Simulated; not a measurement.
**Single-point calculation of Zn32NaS32 (charge +1) (part 1 of 2)**

System: Zn32NaS32 (defect cell, 65 atoms in the cell, total charge +1).
Method: DFT, HSE06, PAW, plane waves (unnamed code).

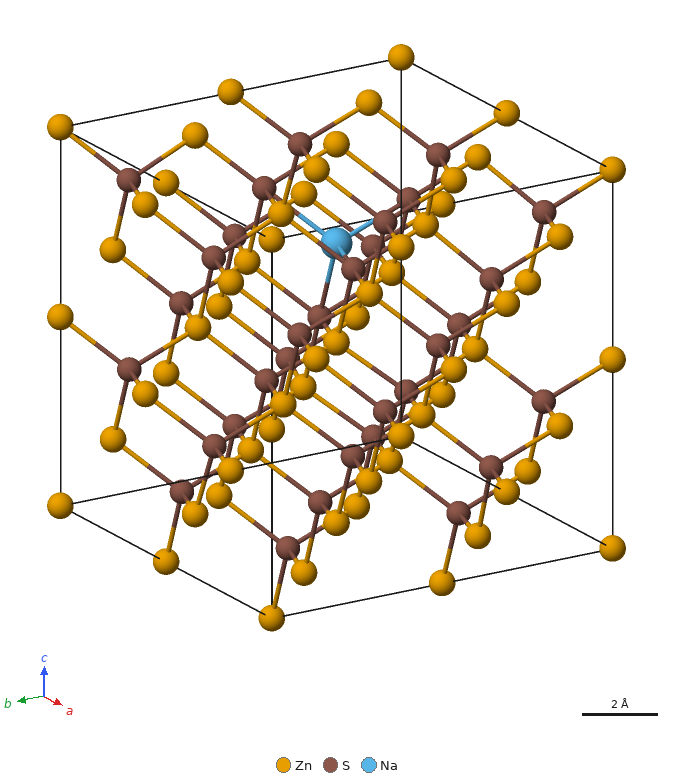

Figure 1. The structure as given in the input (ball-and-stick view of the cell of the calculation, seen at an oblique angle). Near neighbours in the crystal (not all of them lie inside the picture): Zn has 4 S at 2.28 to 2.43 Å; S has 4 Zn at 2.28 to 2.32 Å; S has 1 Na at 2.43 Å and 4 Zn at 2.32 to 2.43 Å; Na has 4 S at 2.43 Å.

Summary:

| quantity | value |
| --- | --- |
| outcome | converged |
| electrons treated | 584 |
| free energy | −136641.4917 eV |
| Fermi energy | 7.550 eV |
| largest force (length of the vector) | 0.182 eV/Å |
| hardware | 8 threads of Arm Neoverse-V2, 18 GiB of memory available, shared host |
| wall time | 8.3 min (CPU time 64 min) |
| peak memory | 7.8 GiB |

Remarks:

The k-point mesh is coarse for a cell of this size, so the results may not be converged.

Input:
```yaml
crystal:
  lattice:
    - [10.712536, 0.000000, 0.000000]
    - [0.000000, 10.712536, 0.000000]
    - [0.000000, 0.000000, 10.712536]
  atoms:
    - { symbol: Zn, position: [0.999833, 0.000500, 0.001018] }
    - { symbol: Zn, position: [0.999835, 0.000513, 0.499537] }
    - { symbol: Zn, position: [0.999920, 0.500478, 0.001883] }
    - { symbol: Zn, position: [0.999833, 0.500447, 0.498796] }
    - { symbol: Zn, position: [0.499791, 0.000585, 0.001894] }
    - { symbol: Zn, position: [0.499752, 0.000498, 0.498794] }
    - { symbol: Zn, position: [0.499766, 0.500469, 0.012350] }
    - { symbol: Zn, position: [0.499862, 0.500564, 0.488736] }
    - { symbol: Zn, position: [0.248870, 0.249553, 0.001146] }
    - { symbol: Zn, position: [0.243915, 0.244570, 0.494441] }
    - { symbol: Zn, position: [0.243785, 0.756602, 0.006464] }
    - { symbol: Zn, position: [0.248875, 0.751291, 0.499400] }
    - { symbol: Zn, position: [0.755970, 0.244414, 0.006486] }
    - { symbol: Zn, position: [0.750611, 0.249550, 0.499405] }
    - { symbol: Zn, position: [0.750827, 0.751507, 0.001357] }
    - { symbol: Zn, position: [0.756045, 0.756701, 0.494213] }
    - { symbol: Zn, position: [0.249042, 0.000476, 0.250330] }
    - { symbol: Zn, position: [0.248260, 0.000467, 0.750289] }
    - { symbol: Zn, position: [0.248260, 0.500395, 0.250354] }
    - { symbol: Zn, position: [0.238223, 0.500579, 0.750499] }
    - { symbol: Zn, position: [0.750546, 0.000487, 0.250340] }
    - { symbol: Zn, position: [0.751322, 0.000583, 0.750327] }
    - { symbol: Zn, position: [0.751329, 0.500491, 0.250430] }
    - { symbol: Zn, position: [0.761851, 0.500424, 0.750414] }
    - { symbol: Zn, position: [0.999836, 0.249705, 0.250342] }
    - { symbol: Zn, position: [0.999851, 0.248935, 0.750290] }
    - { symbol: Zn, position: [0.999883, 0.751212, 0.250326] }
    - { symbol: Zn, position: [0.999942, 0.752006, 0.750320] }
    - { symbol: Zn, position: [0.499746, 0.248928, 0.250346] }
    - { symbol: Zn, position: [0.499888, 0.238886, 0.750499] }
    - { symbol: Zn, position: [0.499825, 0.751990, 0.250440] }
    - { symbol: Zn, position: [0.499769, 0.762514, 0.750396] }
    - { symbol: S, position: [0.124376, 0.125048, 0.125412] }
    - { symbol: S, position: [0.123643, 0.124308, 0.625173] }
    - { symbol: S, position: [0.123690, 0.625258, 0.126202] }
    - { symbol: S, position: [0.122757, 0.626917, 0.623469] }
    - { symbol: S, position: [0.624600, 0.124334, 0.126215] }
    - { symbol: S, position: [0.626250, 0.123427, 0.623477] }
    - { symbol: S, position: [0.626471, 0.627116, 0.127154] }
    - { symbol: S, position: [0.630862, 0.631493, 0.619076] }
    - { symbol: S, position: [0.372935, 0.373585, 0.127072] }
    - { symbol: S, position: [0.368845, 0.369479, 0.619244] }
    - { symbol: S, position: [0.374866, 0.876471, 0.126302] }
    - { symbol: S, position: [0.372967, 0.877275, 0.623386] }
    - { symbol: S, position: [0.875824, 0.375533, 0.126281] }
    - { symbol: S, position: [0.876614, 0.373641, 0.623389] }
    - { symbol: S, position: [0.875073, 0.875733, 0.125469] }
    - { symbol: S, position: [0.875875, 0.876558, 0.625282] }
    - { symbol: S, position: [0.374721, 0.124285, 0.374083] }
    - { symbol: S, position: [0.373003, 0.123354, 0.876741] }
    - { symbol: S, position: [0.373032, 0.626922, 0.373158] }
    - { symbol: S, position: [0.368803, 0.631372, 0.881105] }
    - { symbol: S, position: [0.874939, 0.125100, 0.374824] }
    - { symbol: S, position: [0.875771, 0.124337, 0.875026] }
    - { symbol: S, position: [0.875811, 0.625285, 0.374049] }
    - { symbol: S, position: [0.876780, 0.627144, 0.876892] }
    - { symbol: S, position: [0.123615, 0.375383, 0.374095] }
    - { symbol: S, position: [0.122712, 0.373661, 0.876739] }
    - { symbol: S, position: [0.124405, 0.875642, 0.374833] }
    - { symbol: S, position: [0.123666, 0.876439, 0.875042] }
    - { symbol: S, position: [0.626254, 0.373703, 0.373167] }
    - { symbol: S, position: [0.630756, 0.369410, 0.881123] }
    - { symbol: S, position: [0.624624, 0.876474, 0.374081] }
    - { symbol: S, position: [0.626465, 0.877436, 0.876902] }
    - { symbol: Na, position: [0.500061, 0.500680, 0.750368] }
  symmetry: { detect: false }
kpoints:
  mp_grid: { grid: [1, 1, 1], shift: [0.25, 0.25, 0.25] }
hamiltonian:
  xc: hse06
total_charge: 1
scf:
  occupations: { method: fermi_dirac, width: 0.01 }
output:
  forces: true
  eigenvalues: true
  populations: true
  charged_corrections: { epsilon: 8.3 }
  eigenstates: { kpoints: [[0.25, 0.25, 0.25]], e_range: [-6.0, 6.0], localisation: true }
```

Run as:
```bash
dft run in.yaml --threads 8 --pin off --max-ram 17100MiB --runs-dir r --events-out ev --progress --plain
```

The program's output:
```
Pseudopotentials: kind: paw
Functional definition: HSE06
  parameter a = 0.25
  parameter omega = 0.11/bohr
  exchange = pbe_x - a*pbe_x_sr(omega) + a*exact_x_sr(omega)
  correlation = pbe_c
Crystal: 65 atoms, lattice volume = 1229.354 Å³
Basis set: ecut = 420 eV, 23871 PW (Γ), exchange–correlation on 144×144×144 points (8 copies of the dense FFT grid, shifted against one another)
Bands: 357, of which v1, the nominal top of the filled ones, is band 292 counted from 1 (291 counted from 0)
Symmetry: 1 space group operations
k-points: 1
Non-local potential: Zn, projectors of the file, l = 0: 2, l = 1: 2, l = 2: 3, l = 3: 1
Non-local potential: S, projectors of the file, l = 0: 2, l = 1: 2, l = 2: 2
Non-local potential: Na, projectors of the file, l = 0: 3, l = 1: 2, l = 2: 1
PAW form: soft (Blöchl's): semilocal exchange-correlation on the pseudo side does not see the compensation charge
PAW frozen core: Zn, regenerated for the run's functional, and the local potential with it (the file was generated under x = pbe(κ = 0.804, μ = 0.2195149727645171), c = pbe(β = 0.06672455060314922))
PAW frozen core: S, regenerated for the run's functional, and the local potential with it (the file was generated under x = pbe(κ = 0.804, μ = 0.2195149727645171), c = pbe(β = 0.06672455060314922))
PAW frozen core: Na, regenerated for the run's functional, and the local potential with it (the file was generated under x = pbe(κ = 0.804, μ = 0.2195149727645171), c = pbe(β = 0.06672455060314922))
PAW one-centre angular grid: Zn, 590 points (default); XC on 64 Gauss nodes
PAW one-centre angular grid: S, 110 points (default); XC on 64 Gauss nodes
PAW one-centre angular grid: Na, 110 points (default); XC on 96 Gauss nodes
Initial density: superposition of atomic densities (neutral atoms scaled as one to the charged cell's electrons: chi_scale 0, normalization atom), corrected by the library's trained network
Initial wavefunctions: pseudopotential atomic-orbital guess
Functional: x = pbe(κ = 0.804, μ = 0.2195149727645171), c = pbe(β = 0.06672455060314922), warm-up for x = pbe(κ = 0.804, μ = 0.2195149727645171) + 0.25 (exact − pbe) at short range (hse, ω = 0.20786987370883472 Å⁻¹), c = pbe(β = 0.06672455060314922); HSE06 as pw.x's `hse` composes it (authors' and Libxc's form: `xc: wpbeh`)
SCF iter   1: F=—  HF=-136619.917256 eV  |F-HF|=—  |Δ(HF+E_count)|=         —  Δρ=9.14e-3  dr2=7.24e-1  ethr=1.77e-3  ⟨swp⟩=20.0  Hψ=1926  notcnv=5
preconditioner: auto → none  [insulator: Δε(μ)=3.182 eV  Ē_g=11.106 eV  σ=0.010 eV  W_gap=1.00  n_scr=256 (ndim 8)  ℏωp=25.5 eV  f_vac=0.022  D(μ)=0.00/eV (n_scr^D=0)]
SCF iter   2: F=—  HF=-136619.756076 eV  |F-HF|=—  |Δ(HF+E_count)|=   1.61e-1  Δρ=4.53e-3  dr2=1.65e-1  ethr=1.24e-4  ⟨swp⟩=7.0  Hψ=1305  notcnv=0
iter 3 solved again at ethr=5.79e-7 eV; its pass at ethr=2.82e-5 eV (dr2=3.38e-3 eV) is discarded
SCF iter   3: F=—  HF=-136619.655151 eV  |F-HF|=—  |Δ(HF+E_count)|=   1.01e-1  Δρ=6.34e-4  dr2=3.41e-3  ethr=5.79e-7  ⟨swp⟩=13.0  Hψ=1899  notcnv=0
SCF iter   4: F=-136619.657908 eV  HF=-136619.657187 eV  |F-HF|=7.21e-4  |Δ(HF+E_count)|=   2.04e-3  Δρ=2.17e-4  dr2=4.43e-4  ethr=5.79e-7  ⟨swp⟩=4.0  Hψ=1036  notcnv=0
SCF 1 stopped early in 4 iterations: F = -136619.657908 eV  dr2 = 4.43e-4
  greatest PAW one-centre occupation: 1.000 electrons in one spin orbital (limit 2), on the Na atom at site 64 (counted from 0), in its partial waves of l = 0
Initial density: handed on by an earlier stage of this run
Initial wavefunctions: those handed on with the density
Functional: x = pbe(κ = 0.804, μ = 0.2195149727645171) + 0.25 (exact − pbe) at short range (hse, ω = 0.20786987370883472 Å⁻¹), c = pbe(β = 0.06672455060314922); HSE06 as pw.x's `hse` composes it (authors' and Libxc's form: `xc: wpbeh`)
Exchange kernel: α = 0.2500, screened, ω = 0.2079 Å⁻¹, Wigner–Seitz truncation, v(0) = 937.2120 eV·Å³, q-mesh 1×1×1, nearest image of the exchange supercell L = 10.71 Å, pair-density grid 48×48×48, without the augmentation charges, whose exchange is taken in its separable form (sized by the pseudopotential files, 72×72×72 at the most), smooth part of the exchange summed in real space on grids 50×4
Frozen-core exchange: fock
SCF iter   1: F=—  HF=-136642.288609 eV  |F-HF|=—  |Δ(HF+E_count)|=         —  Δρ=2.21e-2  dr2=3.15e0  ethr=7.58e-7  ⟨swp⟩=11.0  Hψ=2175  notcnv=0
preconditioner: auto → none  [insulator: Δε(μ)=4.401 eV  Ē_g=13.530 eV  σ=0.010 eV  W_gap=1.00  n_scr=256 (ndim 8)  ℏωp=25.5 eV  f_vac=0.024  D(μ)=0.00/eV (n_scr^D=0)]
SCF iter   2: F=—  HF=-136641.404287 eV  |F-HF|=—  |Δ(HF+E_count)|=   8.84e-1  Δρ=3.57e-3  dr2=2.14e-1  ethr=7.58e-7  ⟨swp⟩=6.0  Hψ=1758  notcnv=0
SCF iter   3: F=—  HF=-136641.491317 eV  |F-HF|=—  |Δ(HF+E_count)|=   8.70e-2  Δρ=4.62e-3  dr2=1.31e-1  ethr=7.58e-7  ⟨swp⟩=5.0  Hψ=1630  notcnv=0
SCF iter   4: F=—  HF=-136641.475720 eV  |F-HF|=—  |Δ(HF+E_count)|=   1.56e-2  Δρ=1.96e-3  dr2=2.19e-2  ethr=7.58e-7  ⟨swp⟩=4.0  Hψ=1165  notcnv=0
SCF iter   5: F=—  HF=-136641.511017 eV  |F-HF|=—  |Δ(HF+E_count)|=   3.53e-2  Δρ=1.11e-3  dr2=8.07e-3  ethr=7.58e-7  ⟨swp⟩=5.0  Hψ=1222  notcnv=0
SCF iter   6: F=—  HF=-136641.507257 eV  |F-HF|=—  |Δ(HF+E_count)|=   3.76e-3  Δρ=9.34e-5  dr2=9.17e-4  ethr=7.58e-7  ⟨swp⟩=4.0  Hψ=1169  notcnv=0
SCF iter   7: F=-136641.507090 eV  HF=-136641.507074 eV  |F-HF|=1.59e-5  |Δ(HF+E_count)|=   1.83e-4  Δρ=2.12e-5  dr2=2.20e-5  ethr=1.20e-7  ⟨swp⟩=3.0  Hψ=718  notcnv=0
SCF 2 stopped early in 7 iterations: F = -136641.507090 eV  dr2 = 2.20e-5
  Residual-converged pass: ⟨swp⟩=5.0  Hψ=1249  notcnv=0  max |occ|·‖R‖ = 6.3e-6 eV (tolerance 6.7e-6 eV)  dr2=2.56e-5  dr2_onsite=1.21e-6  max |Δocc| = 0.0e0
  greatest PAW one-centre occupation: 1.000 electrons in one spin orbital (limit 2), on the Na atom at site 64 (counted from 0), in its partial waves of l = 1
hybrid outer 1: dexx = +3.489e-1 eV, tail = 9.23e-4 eV
SCF iter   1: F=—  HF=-136641.491698 eV  |F-HF|=—  |Δ(HF+E_count)|=         —  Δρ=4.94e-5  dr2=4.12e-5  ethr=7.90e-7  ⟨swp⟩=9.0  Hψ=913  notcnv=0
preconditioner: auto → none  [insulator: Δε(μ)=4.403 eV  Ē_g=13.249 eV  σ=0.010 eV  W_gap=1.00  n_scr=256 (ndim 8)  ℏωp=25.5 eV  f_vac=0.027  D(μ)=0.00/eV (n_scr^D=0)]
SCF iter   2: F=—  HF=-136641.491712 eV  |F-HF|=—  |Δ(HF+E_count)|=   1.43e-5  Δρ=2.19e-5  dr2=8.76e-6  ethr=5.07e-9  ⟨swp⟩=4.0  Hψ=1194  notcnv=0
SCF iter   3: F=—  HF=-136641.491738 eV  |F-HF|=—  |Δ(HF+E_count)|=   2.58e-5  Δρ=1.50e-5  dr2=2.48e-6  ethr=7.41e-10  ⟨swp⟩=5.0  Hψ=1202  notcnv=0
SCF iter   4: F=—  HF=-136641.491738 eV  |F-HF|=—  |Δ(HF+E_count)|=   2.78e-8  Δρ=9.61e-6  dr2=1.48e-6  ethr=3.62e-10  ⟨swp⟩=4.0  Hψ=1092  notcnv=0
SCF iter   5: F=—  HF=-136641.491737 eV  |F-HF|=—  |Δ(HF+E_count)|=   8.59e-7  Δρ=2.39e-6  dr2=1.21e-7  ethr=1.91e-10  ⟨swp⟩=3.0  Hψ=928  notcnv=0
SCF iter   6: F=-136641.491737 eV  HF=-136641.491738 eV  |F-HF|=5.62e-8  |Δ(HF+E_count)|=   5.11e-7  Δρ=1.32e-6  dr2=3.30e-8  ethr=1.11e-11  ⟨swp⟩=6.0  Hψ=1155  notcnv=0  defer=7
SCF 3 converged in 6 iterations: F = -136641.491737 eV  dr2 = 3.30e-8
  Residual-converged pass: ⟨swp⟩=3.0  Hψ=652  notcnv=0  max |occ|·‖R‖ = 2.3e-6 eV (tolerance 2.5e-6 eV)  dr2=3.29e-8  dr2_onsite=4.34e-8  max |Δocc| = 0.0e0
```

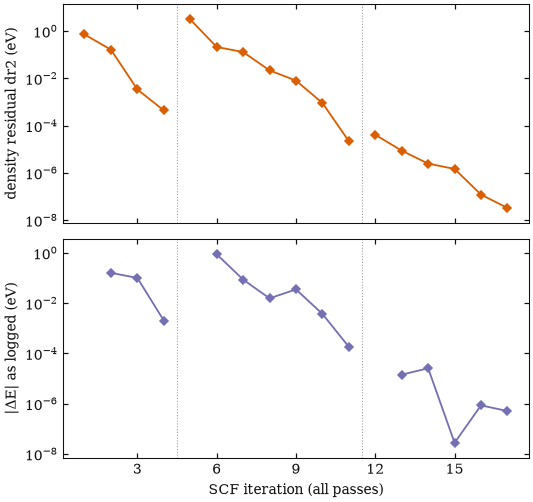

Figure 2. Convergence of the self-consistent field: density residual dr2 and size of the energy change against the SCF iteration. The run starts with a semilocal functional; after that each stretch between dotted lines is one SCF of the hybrid functional between two exact rebuilds of the exchange operator by the outer loop. Early passes are stopped at a loose threshold. The passes take 4, 7 and 6 iterations.
